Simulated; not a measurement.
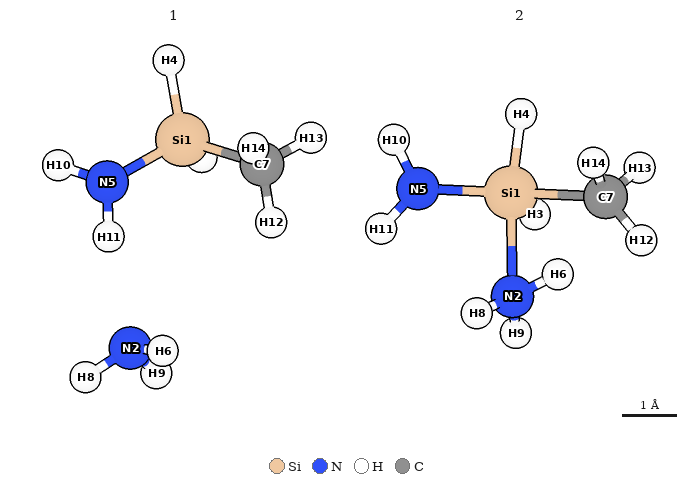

Two geometries of CH₁₀N₂Si (started from a transition state, displaced along its imaginary mode), drawn at one scale. One is the start of a relaxation, the other its converged end. A ball-and-stick model, seen at a tilt.

Method: RKS PBE0-D4/def2-TZVP. Set-up: force threshold 0.005 eV/Å; at most 200 steps.

Which one is relaxed?

Structure 1 is the relaxed one. Over 46 accepted moves (54 points after the start) the energy falls by 39.1 kcal/mol. The largest force component goes from 2.2 to 0.0032 eV/Å. The line search rejected the trial steps at points 13, 29, 39, 41, 43, 50, 52, 53 of the run, counted from 0. The forces were under the threshold at step 38 (counted from 0), but the run went on from there. H6 moves most after the best rigid fit: 1.88 Å. Largest moves by element: H 1.88 Å, N 1.22 Å, Si 1.05 Å, C 0.67 Å. Some distances before and after: Si1–H6 1.954 → 4.372 Å, Si1–N2 1.997 → 4.131 Å, Si1–C7 2.101 → 1.868 Å, Si1–N5 1.754 → 1.715 Å. Bonds break, among them: Si1–N2 (2.00 → 4.13 Å). Bond angles that change, for instance: N5–Si1–C7 136.7° → 109.2°, H4–Si1–C7 84.8° → 111.1°, Si1–C7–H12 136.0° → 110.5°. The run took 82 s on 8 threads of Arm Neoverse V1 (shared host).
